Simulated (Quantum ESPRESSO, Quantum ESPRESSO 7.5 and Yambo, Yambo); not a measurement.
# CaO (honeycomb monolayer): G0W0 with Yambo, start to end

Aim: the G0W0 gap of CaO (honeycomb monolayer) on PBE, step by step.

Method: PBE and many-body steps on it, plane waves, in Quantum ESPRESSO 7.5 and Yambo 5.3.0.

## (1) The structure

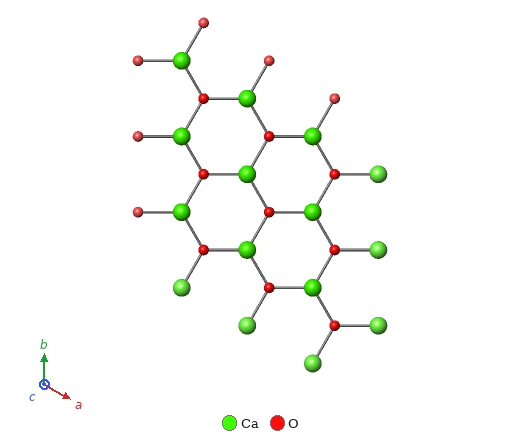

The starting structure, seen from above (calcium green, oxygen red). 3×3×1 cells are drawn. Some periodic images of atoms are drawn too.

The cell holds 2 atoms: 1 Ca and 1 O. Its edges and angles: a = 3.770 Å, b = 3.770 Å, c = 14.000 Å, α = 90.0°, β = 90.0°, γ = 120.0°. Vacuum lies along c.

The structure was relaxed with PBE. The runs that relaxed it are not among those shown.

## (2) Ground state

This step: Quantum ESPRESSO 7.5; DFT, PBE, plane waves, norm-conserving pseudopotentials.

The ground-state density comes first.

pw.in reads:

```
&control
  calculation = 'scf'
  prefix = 'x'
  outdir = 'o'
  pseudo_dir = 'pseudo'
/
&system
  ibrav = 0
  nat = 2
  ntyp = 2
  ecutwfc = 72.0
  nbnd = 13
  force_symmorphic = .true.
/
&electrons
  conv_thr = 1e-10
  electron_maxstep = 80
  mixing_beta = 0.5
/
ATOMIC_SPECIES
  Ca 40.078 Ca.upf
  O 15.999 O.upf
CELL_PARAMETERS angstrom
  3.7696741072 -0.0000000003 0.0000000000
  -1.8848370533 3.2646335410 0.0000000000
  0.0000000000 0.0000000000 14.0000000000
ATOMIC_POSITIONS crystal
  Ca 0.3333333333 0.6666666667 0.4999450504
  O 0.6666666667 0.3333333333 0.5000549496
K_POINTS automatic
  9 9 1 0 0 0
```

Started as:

```console
> OMP_NUM_THREADS=1 mpirun -n 4 pw.x -nk 4 -in pw.in > pw.out
```

Log:

```text
Program PWSCF v.7.5 starts

     This program is part of the open-source Quantum ESPRESSO suite
     for quantum simulation of materials; please cite
         "P. Giannozzi et al., J. Phys.:Condens. Matter 21 395502 (2009);
         "P. Giannozzi et al., J. Phys.:Condens. Matter 29 465901 (2017);
         "P. Giannozzi et al., J. Chem. Phys. 152 154105 (2020);
     in publications or presentations arising from this work. More details at
     Message from routine setup:
     using ibrav=0 with symmetry is DISCOURAGED, use correct ibrav instead

     G-vector sticks info

     bravais-lattice index     =            0
     lattice parameter (alat)  =       7.1237  a.u.
     unit-cell volume          =    1162.6872 (a.u.)^3
     number of atoms/cell      =            2
     number of atomic types    =            2
     number of electrons       =        16.00
     number of Kohn-Sham states=           13
     kinetic-energy cutoff     =      72.0000  Ry
     charge density cutoff     =     288.0000  Ry
     scf convergence threshold =      1.0E-10
     mixing beta               =       0.5000
     number of iterations used =            8  plain     mixing
     Exchange-correlation= PBE
                           (   1   4   3   4   0   0   0)

     celldm(1)=   7.123652  celldm(2)=   0.000000  celldm(3)=   0.000000
     celldm(4)=   0.000000  celldm(5)=   0.000000  celldm(6)=   0.000000

     crystal axes: (cart. coord. in units of alat)
               a(1) = (   1.000000  -0.000000   0.000000 )
               a(2) = (  -0.500000   0.866025   0.000000 )
               a(3) = (   0.000000   0.000000   3.713849 )

     reciprocal axes: (cart. coord. in units 2 pi/alat)
               b(1) = (  1.000000  0.577350 -0.000000 )
               b(2) = (  0.000000  1.154701 -0.000000 )
               b(3) = ( -0.000000 -0.000000  0.269262 )
     Pseudo is Norm-conserving + core correction, Zval = 10.0
     Generated using ONCVPSP code by D. R. Hamann
     Using radial grid of 1766 points,  6 beta functions with:
     Pseudo is Norm-conserving + core correction, Zval =  6.0
     Generated using ONCVPSP code by D. R. Hamann
     Using radial grid of  936 points,  5 beta functions with:
     Ca               10.00    40.07800     Ca( 1.00)
     O                 6.00    15.99900     O ( 1.00)

      6 Sym. Ops. (no inversion) found

   Cartesian axes

     site n.     atom                  positions (alat units)
         1        Ca     tau(   1) = (   0.0000000   0.5773503   1.8567204  )
         2        O      tau(   2) = (   0.5000000   0.2886751   1.8571285  )

     number of k points=    12
                       cart. coord. in units 2pi/alat
        k(    1) = (   0.0000000   0.0000000   0.0000000), wk =   0.0246914
        k(    2) = (   0.0000000   0.1283001   0.0000000), wk =   0.1481481
        k(    3) = (   0.0000000   0.2566001   0.0000000), wk =   0.1481481
        k(    4) = (   0.0000000   0.3849002   0.0000000), wk =   0.1481481
        k(    5) = (   0.0000000   0.5132002   0.0000000), wk =   0.1481481
        k(    6) = (   0.1111111   0.1924501   0.0000000), wk =   0.1481481
        k(    7) = (   0.1111111   0.3207501   0.0000000), wk =   0.2962963
        k(    8) = (   0.1111111   0.4490502   0.0000000), wk =   0.2962963
        k(    9) = (   0.1111111   0.5773503   0.0000000), wk =   0.1481481
        k(   10) = (   0.2222222   0.3849002   0.0000000), wk =   0.1481481
        k(   11) = (   0.2222222   0.5132002   0.0000000), wk =   0.2962963
        k(   12) = (   0.3333333   0.5773503   0.0000000), wk =   0.0493827

     Dense  grid:    95969 G-vectors     FFT dimensions: (  40,  40, 144)

     Initial potential from superposition of free atoms

     starting charge      15.9951, renormalised to      16.0000
     Starting wfcs are    9 randomized atomic wfcs +    4 random wfcs

     per-process dynamical memory:    63.1 Mb

     Self-consistent Calculation

     iteration #  1     ecut=    72.00 Ry     beta= 0.50

     total energy              =    -110.35377486 Ry
     estimated scf accuracy    <       1.02386975 Ry

     iteration #  2     ecut=    72.00 Ry     beta= 0.50

     total energy              =    -110.55431140 Ry
     estimated scf accuracy    <       0.70471043 Ry

     iteration #  3     ecut=    72.00 Ry     beta= 0.50

     total energy              =    -110.68896523 Ry
     estimated scf accuracy    <       0.03233003 Ry

     iteration #  4     ecut=    72.00 Ry     beta= 0.50

     total energy              =    -110.69383198 Ry
     estimated scf accuracy    <       0.00176024 Ry

     iteration #  5     ecut=    72.00 Ry     beta= 0.50

     total energy              =    -110.69420929 Ry
     estimated scf accuracy    <       0.00009183 Ry

     iteration #  6     ecut=    72.00 Ry     beta= 0.50

     total energy              =    -110.69422666 Ry
     estimated scf accuracy    <       0.00001335 Ry

     iteration #  7     ecut=    72.00 Ry     beta= 0.50

     total energy              =    -110.69422885 Ry
     estimated scf accuracy    <       0.00000038 Ry

     iteration #  8     ecut=    72.00 Ry     beta= 0.50

     total energy              =    -110.69422907 Ry
     estimated scf accuracy    <       0.00000003 Ry

     iteration #  9     ecut=    72.00 Ry     beta= 0.50

     total energy              =    -110.69422907 Ry
     estimated scf accuracy    <          2.9E-09 Ry

     iteration # 10     ecut=    72.00 Ry     beta= 0.50

     End of self-consistent calculation

          k = 0.0000 0.0000 0.0000 ( 12023 PWs)   bands (ev):

   -40.1475 -21.4483 -21.0446 -21.0446 -17.0751  -3.2155  -3.2155  -2.7905
     0.1945   1.5099   1.9148   3.9863   4.1293

          k = 0.0000 0.1283 0.0000 ( 12043 PWs)   bands (ev):

   -40.1445 -21.4448 -21.1322 -21.0528 -16.9682  -3.2789  -3.1261  -2.7978
     0.3977   1.6526   2.0956   4.1116   4.3859

          k = 0.0000 0.2566 0.0000 ( 11997 PWs)   bands (ev):

   -40.1366 -21.4359 -21.3359 -21.0735 -16.7172  -3.3752  -2.8905  -2.8151
     0.9455   2.0750   2.6193   4.3890   4.9304

          k = 0.0000 0.3849 0.0000 ( 11982 PWs)   bands (ev):

     [... further k-points ...]

     highest occupied, lowest unoccupied level (ev):    -2.3907    0.1945

!    total energy              =    -110.69422908 Ry
     estimated scf accuracy    <          7.5E-11 Ry

     The total energy is the sum of the following terms:
     one-electron contribution =    -289.35649813 Ry
     hartree contribution      =     146.86840191 Ry
     xc contribution           =     -23.17075146 Ry
     ewald contribution        =      54.96461861 Ry

     convergence has been achieved in  10 iterations

     XML data file, charge density, pseudopotentials, collected wavefunctions

=------------------------------------------------------------------------------=
   JOB DONE.
=------------------------------------------------------------------------------=
```

It took 11 s on 4 MPI ranks of Arm Neoverse V1, shared host; peak memory 0.44 GiB.

This step gave:

- total energy: -1506.0717 eV
- gap: 2.585 eV
- k of the valence top: 0.1111, 0.4444, 0
- k of the conduction bottom: 0, 0, 0
- least direct gap: 2.985 eV

The gap is indirect, with the least direct gap 0.40 eV higher.

## (3) Bands along the symmetry lines

Levels along a band path, at the cheap level, show where the edges lie and whether the meshes to come will hold them.

pw.in reads:

```
&control
  calculation = 'bands'
  prefix = 'x'
  outdir = 'o'
  pseudo_dir = 'pseudo'
/
&system
  ibrav = 0
  nat = 2
  ntyp = 2
  ecutwfc = 72.0
  nbnd = 14
  force_symmorphic = .true.
/
&electrons
  conv_thr = 1e-9
  electron_maxstep = 80
  diago_full_acc = .true.
  diago_thr_init = 5e-6
/
ATOMIC_SPECIES
  Ca 40.078 Ca.upf
  O 15.999 O.upf
CELL_PARAMETERS angstrom
  3.7696741072 -0.0000000003 0.0000000000
  -1.8848370533 3.2646335410 0.0000000000
  0.0000000000 0.0000000000 14.0000000000
ATOMIC_POSITIONS crystal
  Ca 0.3333333333 0.6666666667 0.4999450504
  O 0.6666666667 0.3333333333 0.5000549496
K_POINTS crystal
  25
  0.00000000 0.00000000 0.00000000 1
  0.06250000 0.00000000 0.00000000 1
  0.12500000 0.00000000 0.00000000 1
  0.18750000 0.00000000 0.00000000 1
  0.25000000 0.00000000 0.00000000 1
  0.31250000 0.00000000 0.00000000 1
  0.37500000 0.00000000 0.00000000 1
  0.43750000 0.00000000 0.00000000 1
  0.50000000 0.00000000 0.00000000 1
  0.47916667 0.04166667 0.00000000 1
  0.45833333 0.08333333 0.00000000 1
  0.43750000 0.12500000 0.00000000 1
  0.41666666 0.16666666 0.00000000 1
  0.39583333 0.20833333 0.00000000 1
  0.37500000 0.25000000 0.00000000 1
  0.35416666 0.29166666 0.00000000 1
  0.33333333 0.33333333 0.00000000 1
  0.29166666 0.29166666 0.00000000 1
  0.25000000 0.25000000 0.00000000 1
  0.20833333 0.20833333 0.00000000 1
  0.16666666 0.16666666 0.00000000 1
  0.12500000 0.12500000 0.00000000 1
  0.08333333 0.08333333 0.00000000 1
  0.04166667 0.04166667 0.00000000 1
  0.00000000 0.00000000 0.00000000 1
```

Log:

```text
[banner, memory and clock lines left out]
Program PWSCF v.7.5 starts

     Atomic positions and unit cell read from directory:
     o/x.save/

     Message from routine setup:
     using ibrav=0 with symmetry is DISCOURAGED, use correct ibrav instead

     G-vector sticks info

     bravais-lattice index     =            0
     lattice parameter (alat)  =       7.1237  a.u.
     unit-cell volume          =    1162.6872 (a.u.)^3
     number of atoms/cell      =            2
     number of atomic types    =            2
     number of electrons       =        16.00
     number of Kohn-Sham states=           14
     kinetic-energy cutoff     =      72.0000  Ry
     charge density cutoff     =     288.0000  Ry
     Exchange-correlation= PBE
                           (   1   4   3   4   0   0   0)

     celldm(1)=   7.123652  celldm(2)=   0.000000  celldm(3)=   0.000000
     celldm(4)=   0.000000  celldm(5)=   0.000000  celldm(6)=   0.000000

     crystal axes: (cart. coord. in units of alat)
               a(1) = (   1.000000  -0.000000   0.000000 )
               a(2) = (  -0.500000   0.866025   0.000000 )
               a(3) = (   0.000000   0.000000   3.713849 )

     reciprocal axes: (cart. coord. in units 2 pi/alat)
               b(1) = (  1.000000  0.577350 -0.000000 )
               b(2) = (  0.000000  1.154701 -0.000000 )
               b(3) = ( -0.000000 -0.000000  0.269262 )
     Pseudo is Norm-conserving + core correction, Zval = 10.0
     Generated using ONCVPSP code by D. R. Hamann
     Using radial grid of 1766 points,  6 beta functions with:
     Pseudo is Norm-conserving + core correction, Zval =  6.0
     Generated using ONCVPSP code by D. R. Hamann
     Using radial grid of  936 points,  5 beta functions with:
     Ca               10.00    40.07800     Ca( 1.00)
     O                 6.00    15.99900     O ( 1.00)

      6 Sym. Ops. (no inversion) found

   Cartesian axes

     site n.     atom                  positions (alat units)
         1        Ca     tau(   1) = (   0.0000000   0.5773503   1.8567204  )
         2        O      tau(   2) = (   0.5000000   0.2886751   1.8571285  )

     number of k points=    25
                       cart. coord. in units 2pi/alat
        k(    1) = (   0.0000000   0.0000000   0.0000000), wk =   0.0800000
        k(    2) = (   0.0625000   0.0360844   0.0000000), wk =   0.0800000
        k(    3) = (   0.1250000   0.0721688   0.0000000), wk =   0.0800000
[...]
[... 13 further rows ...]
        k(   24) = (   0.0416667   0.0721688   0.0000000), wk =   0.0800000
        k(   25) = (   0.0000000   0.0000000   0.0000000), wk =   0.0800000

     Dense  grid:    95969 G-vectors     FFT dimensions: (  40,  40, 144)

     The potential is recalculated from file :
     o/x.save/charge-density

     Starting wfcs are    9 randomized atomic wfcs +    5 random wfcs

     Band Structure Calculation

     End of band structure calculation

          k = 0.0000 0.0000 0.0000 ( 12023 PWs)   bands (ev):

   -40.1476 -21.4484 -21.0446 -21.0446 -17.0750  -3.2155  -3.2155  -2.7905
     0.1945   1.5099   1.9148   3.9863   4.1293   4.7749

          k = 0.0625 0.0361 0.0000 ( 12041 PWs)   bands (ev):

   -40.1466 -21.4472 -21.0736 -21.0473 -17.0397  -3.2379  -3.1866  -2.7929
     0.2604   1.5551   1.9724   4.0271   4.2136   4.8104

          k = 0.1250 0.0722 0.0000 ( 12045 PWs)   bands (ev):

   -40.1437 -21.4440 -21.1536 -21.0549 -16.9419  -3.2924  -3.1032  -2.7996
     0.4495   1.6904   2.1430   4.1429   4.4491   4.9123

[...]
k = 0.0417 0.0722 0.0000 ( 12037 PWs)   bands (ev):

   -40.1463 -21.4468 -21.0830 -21.0483 -17.0282  -3.2448  -3.1772  -2.7936
     0.2820   1.5702   1.9915   4.0405   4.2410   4.8221

          k = 0.0000 0.0000 0.0000 ( 12023 PWs)   bands (ev):

   -40.1476 -21.4484 -21.0446 -21.0446 -17.0750  -3.2155  -3.2155  -2.7905
     0.1945   1.5099   1.9148   3.9863   4.1293   4.7743

     XML data file, pseudopotentials, collected wavefunctions
```

The job ended after 12 s (4 MPI ranks; peak memory 0.35 GiB; 46 s of CPU time).

This step gave:

- gap: 2.570 eV
- k of the valence top: 0.5, 0, 0
- k of the conduction bottom: 0, 0, 0
- least direct gap: 2.985 eV

The gap is 2.570 eV, −0.015 eV from the run before at this level.

The electronic bands at the labelled points (eV, zero at the top of the highest filled band; v1 is the highest filled band, c1 the lowest empty one):

```csv
point,v4,v3,v2,v1,c1,c2,c3,c4
Γ,-14.70,-0.84,-0.84,-0.41,2.57,3.89,4.29,6.36
M,-13.91,-0.96,-0.47,0.00,5.23,5.84,5.93,6.98
K,-13.80,-0.69,-0.45,-0.08,5.27,5.40,5.80,7.61
Γ,-14.70,-0.84,-0.84,-0.41,2.57,3.89,4.29,6.36
```

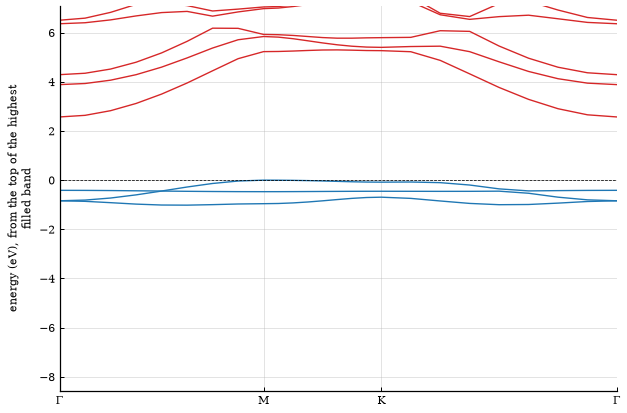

Electronic bands along the path; lines of filled and empty bands in two colours.

## (4) Empty states on the mesh, 6×6×1 mesh, 459 bands

The sums over transitions need many empty states on a uniform mesh; this step solves for them.

pw.in reads:

```
&control
  calculation = 'nscf'
  prefix = 'x'
  outdir = 'o'
  pseudo_dir = 'pseudo'
/
&system
  ibrav = 0
  nat = 2
  ntyp = 2
  ecutwfc = 72.0
  nbnd = 459
  force_symmorphic = .true.
/
&electrons
  conv_thr = 1e-9
  electron_maxstep = 80
  diago_full_acc = .true.
  diago_thr_init = 5e-6
/
ATOMIC_SPECIES
  Ca 40.078 Ca.upf
  O 15.999 O.upf
CELL_PARAMETERS angstrom
  3.7696741072 -0.0000000003 0.0000000000
  -1.8848370533 3.2646335410 0.0000000000
  0.0000000000 0.0000000000 14.0000000000
ATOMIC_POSITIONS crystal
  Ca 0.3333333333 0.6666666667 0.4999450504
  O 0.6666666667 0.3333333333 0.5000549496
K_POINTS automatic
  6 6 1 0 0 0
```

Log:

```text
[banner, memory and clock lines left out]
Program PWSCF v.7.5 starts

     Atomic positions and unit cell read from directory:
     o/x.save/

     Message from routine setup:
     using ibrav=0 with symmetry is DISCOURAGED, use correct ibrav instead

     G-vector sticks info

     bravais-lattice index     =            0
     lattice parameter (alat)  =       7.1237  a.u.
     unit-cell volume          =    1162.6872 (a.u.)^3
     number of atoms/cell      =            2
     number of atomic types    =            2
     number of electrons       =        16.00
     number of Kohn-Sham states=          459
     kinetic-energy cutoff     =      72.0000  Ry
     charge density cutoff     =     288.0000  Ry
     Exchange-correlation= PBE
                           (   1   4   3   4   0   0   0)

     celldm(1)=   7.123652  celldm(2)=   0.000000  celldm(3)=   0.000000
     celldm(4)=   0.000000  celldm(5)=   0.000000  celldm(6)=   0.000000

     crystal axes: (cart. coord. in units of alat)
               a(1) = (   1.000000  -0.000000   0.000000 )
               a(2) = (  -0.500000   0.866025   0.000000 )
               a(3) = (   0.000000   0.000000   3.713849 )

     reciprocal axes: (cart. coord. in units 2 pi/alat)
               b(1) = (  1.000000  0.577350 -0.000000 )
               b(2) = (  0.000000  1.154701 -0.000000 )
               b(3) = ( -0.000000 -0.000000  0.269262 )
     Pseudo is Norm-conserving + core correction, Zval = 10.0
     Generated using ONCVPSP code by D. R. Hamann
     Using radial grid of 1766 points,  6 beta functions with:
     Pseudo is Norm-conserving + core correction, Zval =  6.0
     Generated using ONCVPSP code by D. R. Hamann
     Using radial grid of  936 points,  5 beta functions with:
     Ca               10.00    40.07800     Ca( 1.00)
     O                 6.00    15.99900     O ( 1.00)

      6 Sym. Ops. (no inversion) found

   Cartesian axes

     site n.     atom                  positions (alat units)
         1        Ca     tau(   1) = (   0.0000000   0.5773503   1.8567204  )
         2        O      tau(   2) = (   0.5000000   0.2886751   1.8571285  )

     number of k points=     7
                       cart. coord. in units 2pi/alat
        k(    1) = (   0.0000000   0.0000000   0.0000000), wk =   0.0555556
        k(    2) = (   0.0000000   0.1924501   0.0000000), wk =   0.3333333
        k(    3) = (   0.0000000   0.3849002   0.0000000), wk =   0.3333333
        k(    4) = (  -0.0000000  -0.5773503   0.0000000), wk =   0.1666667
        k(    5) = (   0.1666667   0.2886751   0.0000000), wk =   0.3333333
        k(    6) = (   0.1666667   0.4811252   0.0000000), wk =   0.6666667
        k(    7) = (   0.3333333   0.5773503   0.0000000), wk =   0.1111111

     Dense  grid:    95969 G-vectors     FFT dimensions: (  40,  40, 144)

     The potential is recalculated from file :
     o/x.save/charge-density

     Starting wfcs are    9 randomized atomic wfcs +  450 random wfcs

     Band Structure Calculation

     End of band structure calculation

          k = 0.0000 0.0000 0.0000 ( 12023 PWs)   bands (ev):

   -40.1476 -21.4484 -21.0446 -21.0446 -17.0750  -3.2155  -3.2155  -2.7905
     0.1945   1.5099   1.9148   3.9863   4.1293   4.7743   5.1004   5.1004
     7.6771   7.6771   7.8237   8.5027  12.9484  12.9795  13.7426  13.7426
[...]
[... 46 further rows ...]
[...]
105.4746 105.6118 105.6118

          k = 0.0000 0.1925 0.0000 ( 12029 PWs)   bands (ev):

[...]
[... 46 further rows ...]
[...]
108.6659 108.6775 109.0399

          k = 0.0000 0.3849 0.0000 ( 11982 PWs)   bands (ev):

[...]
29.1454  29.1953  29.4399  30.1828  30.3375  30.4563  30.4761  30.7088
     [... 46 further rows ...]
   106.6066 106.6571 106.7975 107.1056 107.1304 107.3246 107.3262 107.5078
   107.6797 107.7537 108.1115

          k =-0.0000-0.5774 0.0000 ( 11970 PWs)   bands (ev):

     [... further k-points ...]

     highest occupied, lowest unoccupied level (ev):    -2.3760    0.1945

     XML data file, pseudopotentials, collected wavefunctions
```

Elapsed: 3.1 min, on 4 MPI ranks; peak memory 2.1 GiB; 12 min of CPU time.

This step gave:

| Item | Value |
| --- | --- |
| gap | 2.570 eV |
| k of the valence top | 0, -0.5, 0 |
| k of the conduction bottom | 0, 0, 0 |
| least direct gap | 2.985 eV |
| k points computed | 7 |
| lowest point of the top converged band, above the valence top | 107.9878 eV |

On this mesh the gap is 2.570 eV.

(Part 1 of 2 ends here.)

[Paths, hosts, dates, memory and timing lines, banners, echoed tables and standing remarks are left out of the program output.]

[Logs are printed without paths, hosts, clocks, repeated set-up lines and the standing remarks that a program may print on its own settings, such as how far it seeks lower states.]

[Runs of the session that timed out or met a known fault of the program may be left out.]

[Hosts, paths, dates, database ids (printed as entryN), source tags and the programs' standing remarks are cut or masked in the printed files.]
